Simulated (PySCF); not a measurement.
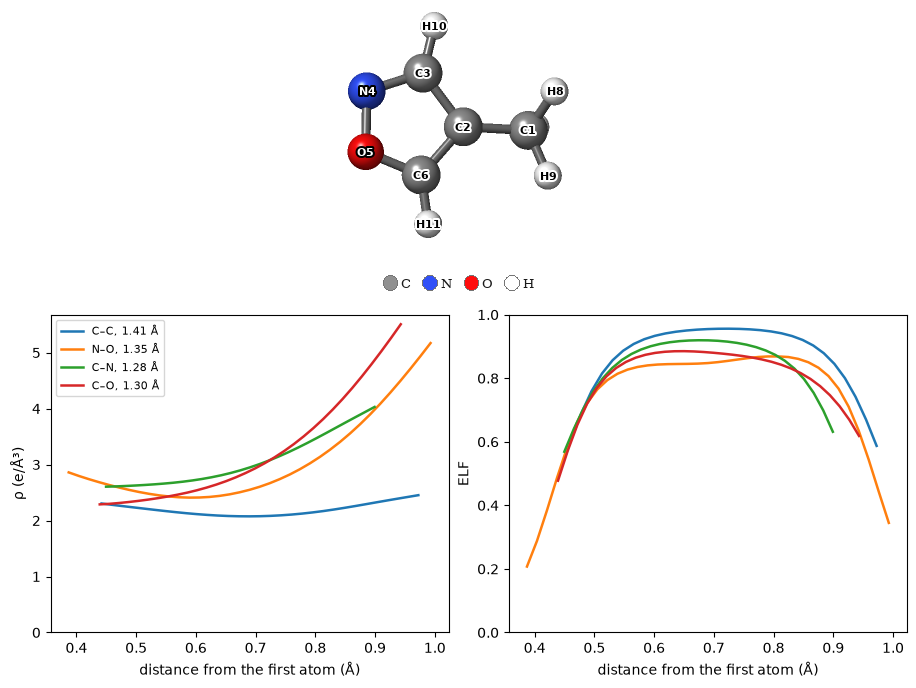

Figure 1: C4H5NO (SMILES C[C]1C=NO[CH+]1) (charge +1, doublet). Electron density and electron localisation function along straight lines between neighbouring atoms. The curves leave out the atomic cores. The structure is drawn too.

Geometry: GFN2-xTB.

These are results of UKS B3LYP, pcH-1 on C H N O, non-relativistic, mean-field spin-orbit, GIAO in PySCF, not measurements.

Input file:

```
{"job": {"kind": "epr", "basis": "pcH-1"}, "charge": 1, "multiplicity": 2}
C     -1.356868    -0.371641    -0.477312
C     -0.067281     0.023583     0.050442
C      0.936903    -0.815700     0.659367
N      2.015427    -0.131164     0.794356
O      1.792359     1.156988     0.472899
C      0.602583     1.266022    -0.041296
H     -1.265756    -0.947892    -1.412472
H     -1.875976    -1.041283     0.213066
H     -1.949780     0.504893    -0.750621
H      0.893572    -1.865733     0.880331
H      0.280241     2.224598    -0.414723
```

Launched as:

```sh
OMP_NUM_THREADS=1 python probes_run.py task.json out
```

> Compare the contacts.

C–C (1.41 Å): ρ is about 2.1 e/Å³ halfway; the ELF peaks at about 0.95 between the atoms (localised, covalent bonding).
N–O (1.35 Å): ρ at the midpoint is about 2.5 e/Å³; the ELF peaks at about 0.85 between the atoms, as expected for localised, covalent bonding.
C–N (1.28 Å): ρ at the midpoint is about 2.8 e/Å³; the ELF peaks at about 0.90 between the atoms; localised, covalent bonding.
C–O (1.30 Å): ρ is about 2.7 e/Å³ halfway; the ELF peaks at about 0.90 between the atoms; a polar covalent bond.

The PySCF run behind this (11 atoms in its input) took 75 s of wall time on one thread of Intel Xeon at 2.5 GHz, with a peak memory of 0.79 GiB. The host was shared with other jobs, which can slow a run.
